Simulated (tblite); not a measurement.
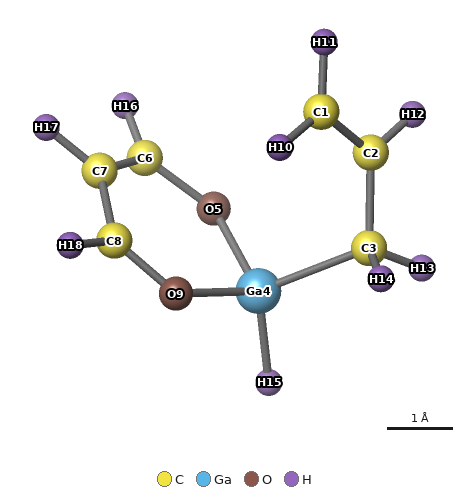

The input geometry (ball-and-stick view, seen at a tilt; atoms are numbered from 1 in the order of the input). Sticks mark near contacts.

Geometry relaxation of C$_{6}$H$_{9}$GaO$_{2}$ (part 1 of 2)

- system: C$_{6}$H$_{9}$GaO$_{2}$
- method: GFN2-xTB geometry optimisation, gas phase (tblite 0.8.0)

It belongs to a series of runs on one base structure; here: H on Ga replaced by allyl.

## Input
```
{"job": {"kind": "relax", "xc": "GFN2-xTB", "basis": "xTB"}, "charge": 0, "multiplicity": 1}
C     -1.800300    -0.995000     0.600700
C     -1.809400    -0.803800    -0.731600
C     -1.522000     0.532100    -1.326200
Ga     0.390700     1.071400    -1.106300
O      1.442700    -0.438800    -1.079700
C      1.975000    -0.919300     0.107000
C      1.903000    -0.262200     1.278700
C      1.278400     1.070700     1.496700
O      0.650700     1.711800     0.603600
H     -1.606800    -0.171400     1.284800
H     -2.023500    -1.975300     1.011200
H     -2.035100    -1.649500    -1.372400
H     -1.744600     0.497300    -2.409000
H     -2.184900     1.303800    -0.874600
H      0.861800     2.125400    -2.217200
H      2.493400    -1.868500     0.096900
H      2.362700    -0.724800     2.150100
H      1.359500     1.502400     2.475800
```

The first line tells a small driver script what to run in tblite; the rest is the geometry in Å.

Command:
```bash
OMP_NUM_THREADS=1 python <driver script> task.json out
```

## Output
```
step      E/eV     max force
  0    -727.23760    4.278
  1    -727.73546    2.070
  2    -727.82814    1.130
  3    -727.88297    0.609
  4    -727.91312    0.451
  5    -727.93176    0.438
  6    -727.97178    0.382
  7    -727.99347    0.405
  8    -728.00703    0.306
  9    -728.01934    0.255
 10    -728.02812    0.213
 11    -728.03315    0.153
 12    -728.03626    0.133
 13    -728.03938    0.140
 14    -728.04204    0.146
 15    -728.04377    0.088
 16    -728.04510    0.099
 17    -728.04661    0.121
 18    -728.04830    0.109
 19    -728.04984    0.091
 20    -728.05115    0.085
 21    -728.05253    0.114
 22    -728.05419    0.133
 23    -728.05582    0.109
 24    -728.05706    0.082
 25    -728.05813    0.092
 26    -728.05935    0.108
 27    -728.06074    0.121
 28    -728.06211    0.088
 29    -728.06340    0.073
 30    -728.06476    0.102
 31    -728.06637    0.118
 32    -728.06796    0.102
 33    -728.06918    0.066
 34    -728.07012    0.076
 35    -728.07099    0.091
 36    -728.07190    0.082
 37    -728.07277    0.085
 38    -728.07355    0.075
 39    -728.07431    0.068
 40    -728.07510    0.072
 41    -728.07587    0.083
 42    -728.07654    0.086
 43    -728.07710    0.060
 44    -728.07761    0.062
 45    -728.07809    0.053
 46    -728.07856    0.057
 47    -728.07902    0.048
 48    -728.07944    0.047
 49    -728.07980    0.050
 50    -728.08009    0.076
 51    -728.08039    0.067
 52    -728.08070    0.035
 53    -728.08090    0.035
 54    -728.08113    0.041
 55    -728.08145    0.059
 56    -728.08191    0.058
 57    -728.08245    0.054
 58    -728.08295    0.048
 59    -728.08336    0.046
 60    -728.08374    0.051
 61    -728.08416    0.046
 62    -728.08460    0.043
 63    -728.08498    0.041
 64    -728.08526    0.036
 65    -728.08548    0.034
 66    -728.08566    0.025
 67    -728.08580    0.022
 68    -728.08589    0.018
 69    -728.08595    0.024
 70    -728.08601    0.020
 71    -728.08606    0.015
 72    -728.08612    0.018
 73    -728.08617    0.016
 74    -728.08624    0.019
 75    -728.08630    0.017
 76    -728.08634    0.013
 77    -728.08638    0.013
 78    -728.08641    0.011
 79    -728.08644    0.009
```

## Trajectory as extended XYZ (Å, eV, eV/Å), 27 of the 80 frames kept, from step=0 to step=79
```
18
Properties=species:S:1:pos:R:3:forces:R:3 step=0 energy=-727.23760
C    -1.8003   -0.9950    0.6007   -0.0810  -0.1850  -0.9290
C    -1.8094   -0.8038   -0.7316   -0.0550   0.0830   1.4250
C    -1.5220    0.5321   -1.3262   -0.9050  -0.0990  -0.3500
Ga    0.3907    1.0714   -1.1063   -0.4150   0.4400  -1.7570
O     1.4427   -0.4388   -1.0797    1.9620  -1.7270   3.3870
C     1.9750   -0.9193    0.1070   -1.5980   1.4880  -3.4460
C     1.9030   -0.2622    1.2787   -0.7100   2.3990   1.7610
C     1.2784    1.0707    1.4967    0.4570  -2.2800  -1.8930
O     0.6507    1.7118    0.6036    0.9870  -0.2890   1.4920
H    -1.6068   -0.1714    1.2848   -0.0750  -0.2600  -0.1260
H    -2.0235   -1.9753    1.0112    0.0830   0.3430   0.0660
H    -2.0351   -1.6495   -1.3724    0.1330   0.1790  -0.0810
H    -1.7446    0.4973   -2.4090   -0.0650   0.1500   0.2890
H    -2.1849    1.3038   -0.8746    0.2260  -0.3920  -0.2570
H     0.8618    2.1254   -2.2172    0.1960  -0.1660   0.4710
H     2.4934   -1.8685    0.0969   -0.0370  -0.1570  -0.4680
H     2.3627   -0.7248    2.1501   -0.1420   0.2290  -0.1710
H     1.3595    1.5024    2.4758    0.0380   0.2440   0.5870
18
Properties=species:S:1:pos:R:3:forces:R:3 step=3 energy=-727.88297
C    -1.8021   -1.0000    0.5966   -0.0360  -0.0530  -0.0340
C    -1.8158   -0.8021   -0.7130   -0.1140  -0.0150   0.0520
C    -1.5492    0.5213   -1.3357   -0.1500  -0.1200  -0.0620
Ga    0.3664    1.0966   -1.1681   -0.3070   0.1740  -0.3980
O     1.4903   -0.4782   -1.0171    0.1340   0.0700   0.0490
C     1.9507   -0.8841    0.0850    0.1160  -0.2130  -0.0810
C     1.8918   -0.2240    1.2998    0.1320  -0.0290   0.4600
C     1.3010    1.0150    1.4898   -0.2270   0.3490  -0.1900
O     0.6758    1.7081    0.6240    0.4800  -0.3430   0.1530
H    -1.6106   -0.1843    1.2783   -0.0280  -0.0290   0.0500
H    -2.0204   -1.9654    1.0156    0.0210  -0.0390   0.1350
H    -2.0279   -1.6378   -1.3721    0.0810   0.0630  -0.0350
H    -1.7544    0.5013   -2.4051   -0.3210  -0.0220  -0.1510
H    -2.1799    1.2928   -0.8828   -0.0690  -0.0240  -0.0350
H     0.8764    2.1206   -2.2019    0.3770   0.1060   0.0230
H     2.4822   -1.8578    0.0769   -0.1720   0.2360  -0.1030
H     2.3554   -0.7116    2.1421    0.0040   0.0860   0.0860
H     1.3615    1.4958    2.4761    0.0810  -0.1990   0.0820
18
Properties=species:S:1:pos:R:3:forces:R:3 step=6 energy=-727.97178
C    -1.8085   -1.0077    0.5991   -0.0360  -0.0010   0.2550
C    -1.8338   -0.8054   -0.7060    0.0310  -0.0140  -0.2630
C    -1.5831    0.5068   -1.3540   -0.1640   0.1110  -0.1040
Ga    0.3207    1.1223   -1.2358    0.2920  -0.1440   0.1670
O     1.5130   -0.4651   -1.0070   -0.1140   0.3030   0.1830
C     1.9564   -0.8764    0.1056   -0.0860   0.1780  -0.3270
C     1.9015   -0.2274    1.3292   -0.0120  -0.0350  -0.0390
C     1.3073    1.0144    1.4973    0.2100  -0.1780   0.0140
O     0.7251    1.6882    0.6071   -0.0610   0.1470  -0.2190
H    -1.6168   -0.1927    1.2839   -0.0500  -0.0130   0.0050
H    -2.0159   -1.9699    1.0372    0.0400   0.0050  -0.0100
H    -2.0150   -1.6305   -1.3796   -0.0250  -0.1540  -0.0260
H    -1.8110    0.4963   -2.4238   -0.3110  -0.1210   0.0200
H    -2.1915    1.2869   -0.8898   -0.1330   0.0370   0.0070
H     0.9440    2.1407   -2.1979    0.2690   0.1300  -0.0420
H     2.4644   -1.8398    0.0581    0.1430  -0.2430   0.1060
H     2.3621   -0.7026    2.1711    0.0710  -0.0800   0.2060
H     1.3726    1.4681    2.4938   -0.0650   0.0720   0.0670
18
Properties=species:S:1:pos:R:3:forces:R:3 step=9 energy=-728.01934
C    -1.8165   -1.0100    0.6030    0.0040   0.0490  -0.1700
C    -1.8411   -0.8105   -0.7109    0.0440   0.0060   0.0460
C    -1.6179    0.5074   -1.3739    0.0270  -0.0100   0.0390
Ga    0.3230    1.1262   -1.2592    0.1130   0.0570   0.0260
O     1.5110   -0.4213   -0.9922    0.0070   0.0070   0.0600
C     1.9609   -0.8651    0.1010    0.1080  -0.1060   0.1830
C     1.9109   -0.2390    1.3433    0.0730  -0.0220  -0.0370
C     1.3242    1.0096    1.4962    0.0160   0.0150  -0.0240
O     0.7576    1.6825    0.5857    0.0690  -0.0110   0.2170
H    -1.6268   -0.1960    1.2900   -0.0770   0.0100  -0.0460
H    -2.0087   -1.9737    1.0494    0.0470   0.0480  -0.0940
H    -2.0097   -1.6433   -1.3858   -0.0070  -0.0400   0.0940
H    -1.8838    0.4795   -2.4349   -0.1900  -0.0630   0.0760
H    -2.2149    1.2881   -0.8931   -0.0700  -0.0070  -0.0030
H     1.0159    2.1650   -2.1980    0.0720  -0.0880   0.1110
H     2.4644   -1.8464    0.0563   -0.0450   0.1000  -0.0440
H     2.3711   -0.7047    2.2051   -0.0970   0.0000  -0.2010
H     1.3714    1.4580    2.5063   -0.0940   0.0550  -0.2310
18
Properties=species:S:1:pos:R:3:forces:R:3 step=12 energy=-728.03626
C    -1.8185   -1.0065    0.5959    0.0260   0.0180   0.0040
C    -1.8386   -0.8107   -0.7156    0.0150   0.0240   0.0010
C    -1.6283    0.5089   -1.3784    0.0380   0.0160  -0.0060
Ga    0.3359    1.1308   -1.2623   -0.1200  -0.0010   0.0090
O     1.5119   -0.4057   -0.9772    0.0400  -0.0920  -0.0460
C     1.9690   -0.8662    0.1081   -0.0170   0.0200  -0.0380
C     1.9205   -0.2424    1.3439    0.0200   0.0610   0.0170
C     1.3345    1.0056    1.4942   -0.0460   0.0520  -0.0040
O     0.7713    1.6848    0.5929   -0.0530   0.0600  -0.0810
H    -1.6394   -0.1952    1.2864   -0.0550   0.0680  -0.0290
H    -2.0005   -1.9702    1.0423    0.0260  -0.0190  -0.0680
H    -2.0084   -1.6530   -1.3782    0.0250   0.0070   0.0290
H    -1.9307    0.4664   -2.4292   -0.0450   0.0030   0.0440
H    -2.2304    1.2868   -0.8942    0.0180  -0.0480   0.0220
H     1.0510    2.1645   -2.1858    0.0600  -0.0770   0.0900
H     2.4633   -1.8446    0.0517    0.0250  -0.0390  -0.0490
H     2.3672   -0.7094    2.2018    0.0330  -0.0970   0.0350
H     1.3615    1.4623    2.4919    0.0100   0.0420   0.0700
18
Properties=species:S:1:pos:R:3:forces:R:3 step=15 energy=-728.04377
C    -1.8158   -1.0018    0.5926    0.0000   0.0060   0.0740
C    -1.8346   -0.8079   -0.7171    0.0220  -0.0190  -0.0260
C    -1.6294    0.5105   -1.3807   -0.0860  -0.0140  -0.0110
Ga    0.3266    1.1335   -1.2624    0.0080  -0.0460   0.0310
O     1.5169   -0.4113   -0.9778   -0.0420   0.0050  -0.0380
C     1.9727   -0.8661    0.1097   -0.0070   0.0320  -0.0630
C     1.9275   -0.2362    1.3457   -0.0380  -0.0010  -0.0360
C     1.3333    1.0111    1.4929    0.0250  -0.0110   0.0110
O     0.7715    1.6915    0.5890   -0.0210  -0.0460  -0.0260
H    -1.6536   -0.1852    1.2805   -0.0290   0.0380   0.0090
H    -1.9925   -1.9705    1.0291    0.0250  -0.0050   0.0000
H    -2.0035   -1.6560   -1.3707    0.0470   0.0030  -0.0390
H    -1.9582    0.4613   -2.4211    0.0200   0.0330  -0.0490
H    -2.2349    1.2801   -0.8905    0.0170   0.0160   0.0650
H     1.0753    2.1519   -2.1661    0.0450  -0.0400   0.0430
H     2.4651   -1.8463    0.0433    0.0230  -0.0040   0.0450
H     2.3674   -0.7224    2.2006   -0.0140   0.0430  -0.0160
H     1.3573    1.4702    2.4914    0.0050   0.0110   0.0250
18
Properties=species:S:1:pos:R:3:forces:R:3 step=18 energy=-728.04830
C    -1.8142   -0.9972    0.5956   -0.0140   0.0060  -0.1080
C    -1.8293   -0.8090   -0.7174   -0.0300   0.0020   0.0470
C    -1.6412    0.5099   -1.3831    0.0180   0.0100   0.0220
Ga    0.3207    1.1273   -1.2576    0.0020  -0.0160  -0.0330
O     1.5134   -0.4153   -0.9852   -0.0150  -0.0130  -0.0020
C     1.9739   -0.8627    0.1022    0.0020  -0.0470   0.0610
C     1.9266   -0.2332    1.3410    0.0000  -0.0270  -0.0190
C     1.3341    1.0145    1.4928   -0.0250  -0.0190  -0.0170
O     0.7680    1.6878    0.5840    0.0070  -0.0390   0.0800
H    -1.6674   -0.1726    1.2786   -0.0300  -0.0280   0.0070
H    -1.9832   -1.9716    1.0222    0.0350   0.0280   0.0670
H    -1.9920   -1.6577   -1.3721    0.0680  -0.0070  -0.0100
H    -1.9715    0.4642   -2.4235    0.0010   0.0390  -0.0020
H    -2.2350    1.2784   -0.8776   -0.0110   0.0120   0.0210
H     1.0972    2.1369   -2.1467    0.0220  -0.0270   0.0210
H     2.4695   -1.8462    0.0451   -0.0190   0.0910   0.0150
H     2.3654   -0.7233    2.1963   -0.0210   0.0690  -0.0640
H     1.3561    1.4764    2.4940    0.0090  -0.0330  -0.0870
18
Properties=species:S:1:pos:R:3:forces:R:3 step=21 energy=-728.05253
C    -1.8149   -0.9932    0.5929   -0.0200  -0.0160   0.0290
C    -1.8280   -0.8090   -0.7189   -0.0100   0.0180  -0.0620
C    -1.6514    0.5116   -1.3830    0.0450   0.0440   0.0110
Ga    0.3153    1.1183   -1.2580    0.0110  -0.0090  -0.0250
O     1.5081   -0.4224   -0.9909   -0.0210  -0.0130   0.0210
C     1.9722   -0.8622    0.0989   -0.0440   0.0020  -0.0200
C     1.9240   -0.2322    1.3337   -0.0090   0.0090   0.0240
C     1.3325    1.0126    1.4911   -0.0470  -0.0060  -0.0320
O     0.7619    1.6816    0.5859   -0.0830   0.0590  -0.0520
H    -1.6857   -0.1650    1.2766   -0.0300  -0.0340  -0.0180
H    -1.9685   -1.9679    1.0248    0.0280   0.0220   0.0520
H    -1.9701   -1.6601   -1.3752    0.0560  -0.0130  -0.0030
H    -1.9834    0.4736   -2.4247   -0.0140   0.0370   0.0650
H    -2.2360    1.2780   -0.8623   -0.0120   0.0000  -0.0270
H     1.1218    2.1181   -2.1246    0.0130   0.0050  -0.0220
H     2.4735   -1.8372    0.0487    0.0420  -0.0500  -0.0220
H     2.3627   -0.7161    2.1863    0.0670  -0.0320   0.0650
H     1.3570    1.4779    2.4871    0.0280  -0.0210   0.0140
18
Properties=species:S:1:pos:R:3:forces:R:3 step=24 energy=-728.05706
C    -1.8191   -0.9905    0.5881   -0.0050  -0.0060   0.0570
C    -1.8271   -0.8073   -0.7244    0.0770  -0.0230   0.0170
C    -1.6553    0.5197   -1.3799   -0.0360  -0.0210   0.0140
Ga    0.3121    1.1077   -1.2628    0.0310   0.0370  -0.0050
O     1.4973   -0.4327   -0.9946   -0.0320  -0.0260   0.0480
C     1.9659   -0.8651    0.0963    0.0260  -0.0120   0.0020
C     1.9197   -0.2316    1.3291   -0.0290  -0.0080   0.0120
C     1.3217    1.0112    1.4834   -0.0020   0.0100   0.0070
O     0.7428    1.6807    0.5837   -0.0450  -0.0270  -0.0190
H    -1.7117   -0.1614    1.2722   -0.0290   0.0450  -0.0120
H    -1.9473   -1.9608    1.0371   -0.0050  -0.0310  -0.0300
H    -1.9352   -1.6645   -1.3799    0.0270   0.0240  -0.0180
H    -1.9986    0.4910   -2.4165   -0.0180   0.0200   0.0060
H    -2.2392    1.2786   -0.8490    0.0070   0.0260  -0.0040
H     1.1508    2.0976   -2.1045   -0.0020   0.0230  -0.0640
H     2.4833   -1.8320    0.0492    0.0200  -0.0600  -0.0400
H     2.3691   -0.7102    2.1821    0.0230   0.0120   0.0030
H     1.3622    1.4757    2.4787   -0.0070   0.0160   0.0260
18
Properties=species:S:1:pos:R:3:forces:R:3 step=27 energy=-728.06074
C    -1.8228   -0.9893    0.5904    0.0280   0.0160  -0.0700
C    -1.8147   -0.8086   -0.7242    0.0120   0.0240   0.0650
C    -1.6618    0.5238   -1.3752    0.0250   0.0090   0.0010
Ga    0.3137    1.1061   -1.2680   -0.0380   0.0230  -0.0100
O     1.4834   -0.4445   -0.9899   -0.0170  -0.0230  -0.0050
C     1.9654   -0.8711    0.0964    0.0150  -0.0490   0.0520
C     1.9131   -0.2328    1.3284    0.0390  -0.0240  -0.0070
C     1.3123    1.0110    1.4783    0.0070  -0.0390   0.0240
O     0.7214    1.6751    0.5803    0.0400  -0.0790   0.0820
H    -1.7370   -0.1518    1.2671   -0.0370   0.0210   0.0110
H    -1.9323   -1.9606    1.0421   -0.0130  -0.0180  -0.0330
H    -1.9032   -1.6641   -1.3858    0.0420   0.0270   0.0150
H    -2.0143    0.5068   -2.4084   -0.0140  -0.0340  -0.0130
H    -2.2408    1.2831   -0.8396    0.0200  -0.0010   0.0410
H     1.1726    2.0871   -2.1017   -0.0120   0.0170  -0.0660
H     2.4935   -1.8368    0.0428   -0.0330   0.0590   0.0030
H     2.3783   -0.7034    2.1800   -0.0260   0.0550  -0.0370
H     1.3646    1.4764    2.4753   -0.0380   0.0170  -0.0540
18
Properties=species:S:1:pos:R:3:forces:R:3 step=30 energy=-728.06476
C    -1.8228   -0.9863    0.5913    0.0100   0.0180   0.0240
C    -1.7984   -0.8055   -0.7215   -0.0250   0.0550  -0.0710
C    -1.6651    0.5304   -1.3697    0.0220   0.0430  -0.0230
Ga    0.3118    1.1077   -1.2746   -0.0040  -0.0070   0.0010
O     1.4652   -0.4630   -0.9836   -0.0200   0.0100  -0.0310
C     1.9632   -0.8813    0.0994   -0.0660   0.0460  -0.0610
C     1.9104   -0.2365    1.3262    0.0490   0.0080   0.0070
C     1.3037    1.0029    1.4773    0.0060  -0.0270   0.0050
O     0.6995    1.6593    0.5850   -0.0070  -0.0030  -0.0540
H    -1.7700   -0.1401    1.2625   -0.0310  -0.0510   0.0200
H    -1.9183   -1.9614    1.0416   -0.0030   0.0450  -0.0340
H    -1.8612   -1.6582   -1.3897    0.0530   0.0120   0.0340
H    -2.0293    0.5196   -2.3998   -0.0080  -0.0550   0.0170
H    -2.2377    1.2878   -0.8234    0.0260  -0.0260   0.0390
H     1.1897    2.0780   -2.1109   -0.0350  -0.0120  -0.0280
H     2.5017   -1.8373    0.0369    0.0030  -0.0070   0.0470
H     2.3870   -0.6895    2.1753    0.0460  -0.0430   0.0800
H     1.3620    1.4798    2.4660   -0.0170  -0.0070   0.0290
18
Properties=species:S:1:pos:R:3:forces:R:3 step=33 energy=-728.06918
C    -1.8214   -0.9786    0.5889   -0.0440   0.0190   0.0150
C    -1.7826   -0.7939   -0.7231    0.0370  -0.0060  -0.0060
C    -1.6656    0.5438   -1.3668   -0.0330  -0.0170  -0.0040
Ga    0.3090    1.1091   -1.2819    0.0480  -0.0060  -0.0110
O     1.4407   -0.4819   -0.9823    0.0020   0.0150   0.0260
C     1.9540   -0.8886    0.0977    0.0290   0.0410   0.0060
C     1.9160   -0.2400    1.3250   -0.0110   0.0310   0.0160
C     1.2943    0.9915    1.4762    0.0100   0.0440  -0.0190
O     0.6763    1.6378    0.5848    0.0060   0.0040  -0.0640
H    -1.8133   -0.1337    1.2620   -0.0120  -0.0280   0.0430
H    -1.9028   -1.9563    1.0347    0.0040   0.0230  -0.0230
H    -1.8040   -1.6495   -1.3889    0.0380   0.0030  -0.0040
H    -2.0494    0.5251   -2.3885   -0.0160   0.0140  -0.0030
H    -2.2302    1.2896   -0.7979    0.0100   0.0140  -0.0110
H     1.2037    2.0651   -2.1259   -0.0530  -0.0360   0.0090
H     2.5090   -1.8360    0.0376   -0.0300  -0.0180   0.0150
H     2.4026   -0.6793    2.1786    0.0250  -0.0490  -0.0290
H     1.3551    1.4820    2.4583   -0.0110  -0.0480   0.0440
18
Properties=species:S:1:pos:R:3:forces:R:3 step=36 energy=-728.07190
C    -1.8265   -0.9715    0.5880   -0.0150  -0.0090  -0.0280
C    -1.7704   -0.7878   -0.7240    0.0060  -0.0070   0.0530
C    -1.6701    0.5493   -1.3675    0.0280   0.0030   0.0020
Ga    0.3110    1.1084   -1.2885   -0.0450  -0.0500  -0.0020
O     1.4297   -0.4875   -0.9783    0.0310   0.0140   0.0100
C     1.9537   -0.8867    0.0986    0.0310  -0.0330   0.0420
C     1.9203   -0.2377    1.3268    0.0160   0.0020  -0.0210
C     1.2919    0.9911    1.4735    0.0020  -0.0010   0.0050
O     0.6694    1.6275    0.5763    0.0580   0.0210   0.0540
H    -1.8391   -0.1339    1.2685   -0.0230   0.0150   0.0220
H    -1.8940   -1.9513    1.0272   -0.0030  -0.0410   0.0150
H    -1.7681   -1.6451   -1.3879    0.0350   0.0040  -0.0040
H    -2.0675    0.5278   -2.3834   -0.0080   0.0370  -0.0100
H    -2.2259    1.2917   -0.7861   -0.0010   0.0210  -0.0280
H     1.2078    2.0538   -2.1317   -0.0120   0.0000  -0.0180
H     2.5072   -1.8366    0.0402   -0.0380   0.0140   0.0050
H     2.4137   -0.6817    2.1768   -0.0230   0.0210  -0.0730
H     1.3482    1.4766    2.4599   -0.0400  -0.0110  -0.0250
18
Properties=species:S:1:pos:R:3:forces:R:3 step=40 energy=-728.07510
C    -1.8352   -0.9681    0.5901    0.0150  -0.0260   0.0480
C    -1.7555   -0.7804   -0.7195   -0.0260   0.0070  -0.0280
C    -1.6678    0.5569   -1.3659   -0.0390  -0.0030   0.0140
Ga    0.3087    1.0969   -1.2949    0.0420   0.0190   0.0050
O     1.4234   -0.4931   -0.9731    0.0240  -0.0020  -0.0500
C     1.9544   -0.8891    0.1021   -0.0260   0.0120  -0.0610
C     1.9273   -0.2341    1.3234    0.0070  -0.0010  -0.0080
C     1.2891    0.9886    1.4723    0.0080   0.0010   0.0040
O     0.6688    1.6240    0.5754    0.0050   0.0510  -0.0250
H    -1.8728   -0.1359    1.2790   -0.0410  -0.0220  -0.0390
H    -1.8874   -1.9533    1.0224   -0.0030  -0.0040   0.0080
H    -1.7184   -1.6359   -1.3864    0.0140   0.0090   0.0240
H    -2.0783    0.5408   -2.3777    0.0160  -0.0030   0.0140
H    -2.2178    1.3002   -0.7802   -0.0060   0.0150  -0.0030
H     1.1970    2.0419   -2.1497   -0.0010  -0.0120  -0.0020
H     2.4990   -1.8407    0.0461    0.0120  -0.0550  -0.0060
H     2.4257   -0.6801    2.1646    0.0200   0.0010   0.0690
H     1.3310    1.4678    2.4603   -0.0200   0.0120   0.0350
```

Time and hardware: the GFN2-xTB geometry optimisation behind this (18 atoms in its input) took 0.72 s on one thread of Intel Xeon 6975P-C, with a peak memory of 0.18 GiB. The host was shared with other jobs.
